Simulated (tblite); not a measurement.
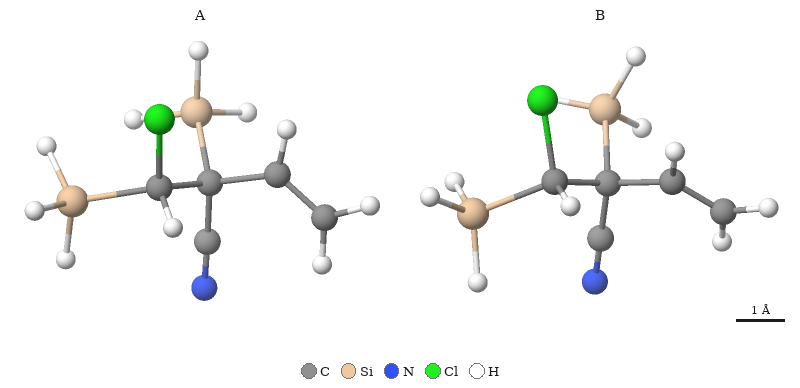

Two geometries of C5H10ClNSi2, drawn at one scale. One is the start of a relaxation, the other its converged end. The picture is a ball-and-stick view, seen from a free direction.

Theory: tblite, GFN2-xTB geometry optimisation, gas phase. 

Which one is relaxed?

Answer. Structure B is the relaxed one. Over 184 geometry steps the energy falls by 8.57 kcal/mol. The largest move after the best rigid fit is that of an H atom, 0.96 Å. Largest moves by element: H 0.96 Å, Cl 0.79 Å, C 0.35 Å, Si 0.28 Å, N 0.24 Å. Some distances before and after: Cl–Si 3.610 → 3.034 Å, C–C 1.567 → 1.501 Å, C–C 1.490 → 1.430 Å, C–C 1.568 → 1.527 Å. Bond angles that change, for instance: C–Si–H 110.4° → 105.1°, C–C–Cl 113.4° → 108.6°, Si–C–H 105.3° → 109.4°. Among other motions, groups turn about C–C by about 30°, C–C by about 25°. Cost: 3.6 s on 1 thread of Arm Neoverse N1 (shared host).
